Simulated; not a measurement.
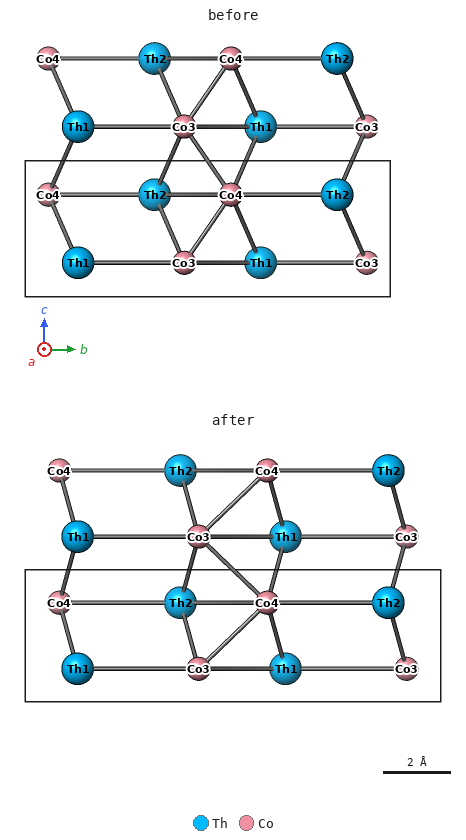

The structure of solid ThCo (built on the CrB type) (coarse preliminary run) before (top) and after (bottom) a relaxation, at one scale.

A ball-and-stick model of the conventional cell (2 times the calculation's cell), repeated 1 × 1 × 2 with one cell outlined, seen along the a axis. Lengths and directions refer to the drawn axes.

Level of theory: DFT PBEsol, scalar-relativistic, plane waves, PAW. Set-up: plane-wave cutoff 420 eV; k-point mesh 6 × 6 × 6; occupations gaussian; smearing width 0.05 eV; collinear spin; cell relaxed at fixed volume; force threshold 0.04 eV/Å; at most 40 steps.

### Summarise the run.

The largest moves relative to the cell, 0.24 Å, are those of Th1, Th2, Co3 and Co4. Th2 goes along +b. Largest moves by element: Th 0.24 Å, Co 0.23 Å. The drawn cell changes at constant volume: a 4.142 → 3.748 Å (−9.5 %), b 10.946 → 12.465 Å (+13.9 %), c 4.081 → 3.961 Å (−2.9 %). Near-neighbour distances that change, for instance: Th1–Co3 3.182 → 3.626 Å, Co3–Co4 2.475 → 2.859 Å, Th1–Co4 3.041 → 2.780 Å, Th1–Co3 (another image) 3.088 → 3.210 Å. The space group stays Cmcm (No. 63). Over 9 accepted moves (11 points after the start) the energy falls by 0.491 eV per cell of the calculation. The largest force component goes from 0.64 to 0.017 eV/Å. Pressure: −12.50 GPa at the start and −10.97 GPa at the end. The SCF was repeated twice at an unchanged geometry on a basis and grid sized afresh for the cell, which shifted the energy by 14.1 meV per cell of the calculation at most. The program noted that the starting moments weren't kept. Cost: 73 s on 4 threads of Intel(R) Xeon(R) Platinum 8375C CPU @ 2.90GHz (Ice Lake) (shared host), peak memory 0.71 GiB.
